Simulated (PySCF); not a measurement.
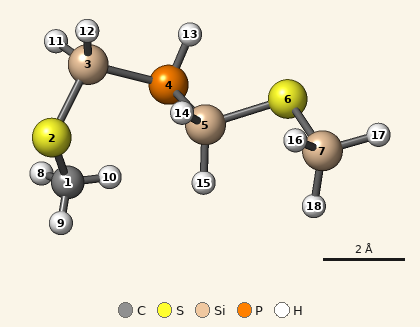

*The structure (ball-and-stick view, seen at a tilt; atoms are numbered from 1 in the order of the input).*

NMR shielding calculation of CH$_{11}$PS$_{2}$Si$_{3}$

The run: NMR shielding calculation of CH$_{11}$PS$_{2}$Si$_{3}$. Method and program: GIAO PBE0/pcSseg-1 NMR shielding, non-relativistic, gas phase (PySCF 2.14.0).

The geometry comes from this level: GFN2-xTB. It belongs to a series of runs on one base structure; here: H on Si replaced by SSiH3. Figures and captions count atoms from 1; the log counts them from 0 in places.

The program's output
```
coarse grid: 17656 points
cycle   1  E = -2050.0211546492  dE =  3.253e-01  |g| = 3.407e-01  |ddm| = 3.906e+00
cycle   2  E = -2050.0176392868  dE =  3.515e-03  |g| = 3.651e-01  |ddm| = 9.912e-01
cycle   3  E = -2050.0556077608  dE = -3.797e-02  |g| = 4.258e-02  |ddm| = 5.655e-01
cycle   4  E = -2050.0560617151  dE = -4.540e-04  |g| = 1.360e-02  |ddm| = 7.969e-02
cycle   5  E = -2050.0561175887  dE = -5.587e-05  |g| = 4.066e-03  |ddm| = 2.552e-02
cycle   6  E = -2050.0561215735  dE = -3.985e-06  |g| = 1.189e-03  |ddm| = 5.491e-03
final grid: 141496 points
cycle   7  E = -2050.0987399121  dE = -2.399e-05  |g| = 6.063e-03  |ddm| = 2.726e-02
cycle   8  E = -2050.0987364486  dE =  3.463e-06  |g| = 6.899e-03  |ddm| = 1.340e-02
cycle   9  E = -2050.0987481805  dE = -1.173e-05  |g| = 5.301e-04  |ddm| = 7.679e-03
cycle  10  E = -2050.0987482605  dE = -7.993e-08  |g| = 1.258e-04  |ddm| = 8.099e-04
cycle  11  E = -2050.0987482649  dE = -4.408e-09  |g| = 3.441e-05  |ddm| = 2.192e-04
cycle  12  E = -2050.0987482653  dE = -3.906e-10  |g| = 9.763e-06  |ddm| = 6.896e-05
```

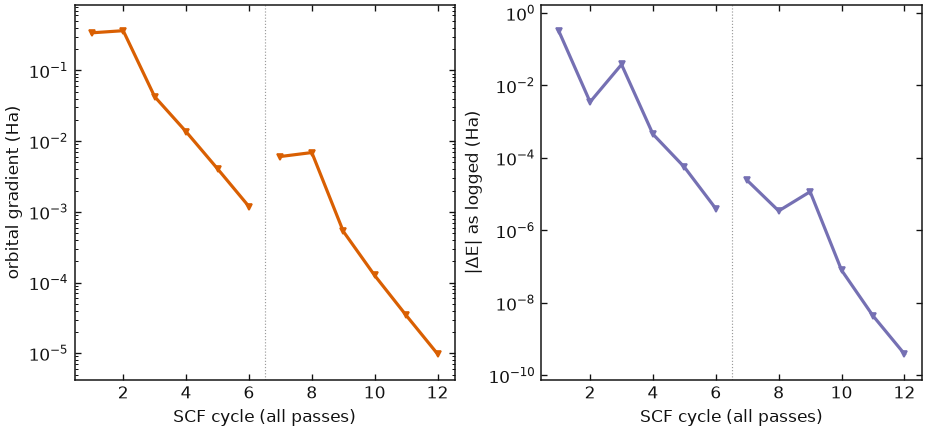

*Convergence of the self-consistent field: orbital gradient and size of the energy change against the SCF cycle. The dotted line marks the change from a coarse to the final integration grid.*

The first 6 cycles use a coarse grid, the final grid takes over at cycle 7, and the field converges after 12 cycles in all.

```
converged SCF energy = -2050.0987482653

GIAO shielding tensors (ppm)
atom      isotropic    diamagn.    paramagn.     s11        s22        s33       span
  0 C      172.692     252.576     -79.883    163.882    167.259    186.937     23.055
  1 S      712.202    1059.310    -347.108    622.276    659.388    854.943    232.666
  2 Si     373.393     880.097    -506.704    319.413    377.001    423.767    104.354
  3 P      637.653     970.413    -332.760    507.227    674.444    731.288    224.061
  4 Si     378.437     881.506    -503.069    342.645    365.602    427.064     84.420
  5 S      832.159    1060.699    -228.540    795.530    818.651    882.295     86.764
  6 Si     405.174     879.304    -474.130    366.979    394.156    454.386     87.407
  7 H       29.616      28.754       0.862     24.114     26.546     38.188     14.074
  8 H       29.707      30.364      -0.658     24.521     26.339     38.260     13.738
  9 H       29.697      33.004      -3.306     22.387     31.408     35.296     12.909
 10 H       26.429      28.801      -2.372     21.517     24.518     33.253     11.736
 11 H       26.620      29.555      -2.935     22.597     24.843     32.419      9.822
 12 H       30.929      31.934      -1.005     24.046     29.156     39.585     15.540
 13 H       26.499      31.830      -5.332     21.251     27.454     30.791      9.540
 14 H       26.908      32.157      -5.250     21.869     27.609     31.245      9.376
 15 H       27.078      28.926      -1.848     22.913     25.410     32.912      9.998
 16 H       27.000      27.964      -0.963     22.775     24.528     33.698     10.922
 17 H       27.101      28.894      -1.793     22.914     25.520     32.869      9.955
```

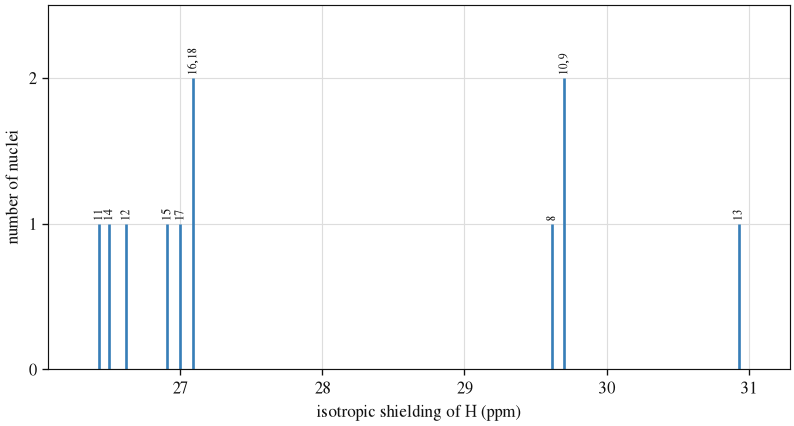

*Isotropic shieldings of the hydrogen nuclei in this fixed geometry, labelled by atom number; shielding grows to the right, so chemical shift grows to the left.*

The least shielded is H11 (26.4 ppm), the most shielded H13 (30.9 ppm).

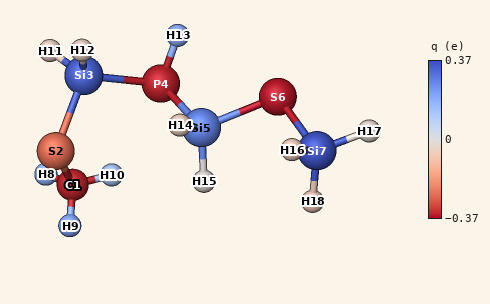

*ESP-fitted charges, as the colour of each atom (ball-and-stick view, seen at a tilt; atoms are numbered from 1 in the order of the input).*

By element: C −0.35, S −0.36 to −0.25, Si +0.27 to +0.35, P −0.35 and H −0.06 to +0.19 e.

The run was set up as follows.

Input
```
{"job": {"kind": "nmr", "xc": "PBE0", "basis": "pcSseg-1"}, "charge": 0, "multiplicity": 1}
C     -3.085372     0.302348     0.727744
S     -2.479428     1.303472    -0.665635
Si    -1.814740    -0.238429    -1.998683
P     -0.718727    -1.766596    -0.798181
Si     0.842533    -0.466063     0.116236
S      2.649529    -1.618344     0.105202
Si     3.963057    -0.440368     1.327276
H     -4.044751    -0.133884     0.467901
H     -3.197497     0.970505     1.574818
H     -2.360976    -0.476640     0.956406
H     -2.969621    -0.902948    -2.600518
H     -1.049894     0.507660    -2.988694
H      0.037186    -2.220552    -1.855540
H      1.126375     0.804723    -0.550076
H      0.444597    -0.211779     1.500226
H      4.142627     0.850143     0.676191
H      5.172055    -1.241059     1.362568
H      3.334286    -0.280630     2.631104
```

The first line tells a small driver script what to run in PySCF; the rest is the geometry in Å.

Launched with:
```bash
OMP_NUM_THREADS=1 python <driver script> task.json out
```

Key numbers

| quantity | value |
| --- | --- |
| outcome | converged |
| total energy | −2050.098748 hartree |
| HOMO | −6.99 eV |
| LUMO | −0.71 eV |
| dipole moment | 0.83 D |
| isotropic shielding, C | 172.7 ppm |
| isotropic shielding, S | 712.2 to 832.2 ppm |
| isotropic shielding, Si | 373.4 to 405.2 ppm |
| isotropic shielding, P | 637.7 ppm |
| isotropic shielding, H | 26.4 to 30.9 ppm |
| hardware | 1 CPU thread, shared host |
| wall time | 46 s |
| peak memory | 0.99 GiB |

Hardware: one thread of Intel Xeon Platinum 8375C. The machine was shared with other jobs.
